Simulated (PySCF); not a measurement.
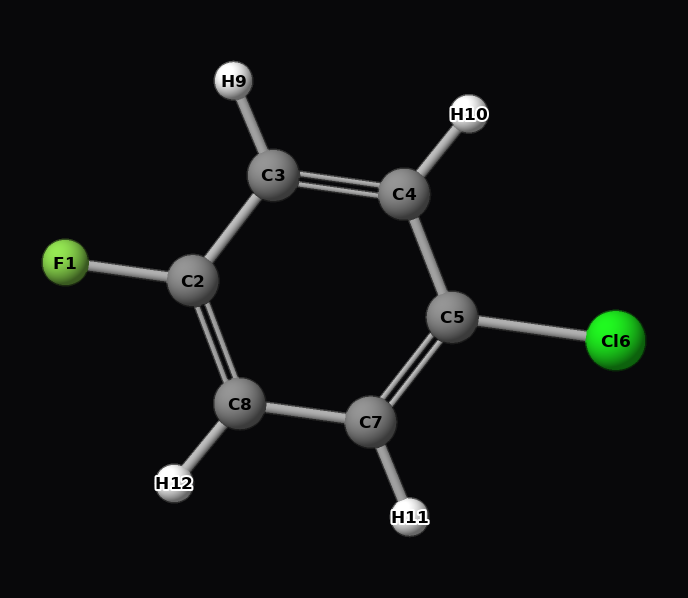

The questions are on isotropic NMR shieldings of the C atoms. The geometry was computed by an optimisation with GFN2-xTB. No frequency run is at hand to confirm it as a minimum. Properties computed with GIAO PBE0/pcSseg-1 NMR shielding, non-relativistic, gas phase (PySCF 2.14.0).

**Which C atom is the most shielded (lowest chemical shift)?**

C3, C8 (64.4 ppm).

**Which C atom is the least shielded (highest chemical shift)?**

C2 (15.7 ppm).

**How wide is the range of C shifts?**

48.7 ppm.

List the isotropic NMR shieldings of the C atoms.

| atom | σ (ppm) |
| --- | --- |
| C2 | 15.7 |
| C3 | 64.4 |
| C4 | 50.5 |
| C5 | 46.7 |
| C7 | 50.4 |
| C8 | 64.4 |

Timing: the PBE0/pcSseg-1 NMR shielding run behind this (12 atoms in its input) needed 32 s on one thread (processor not recorded).
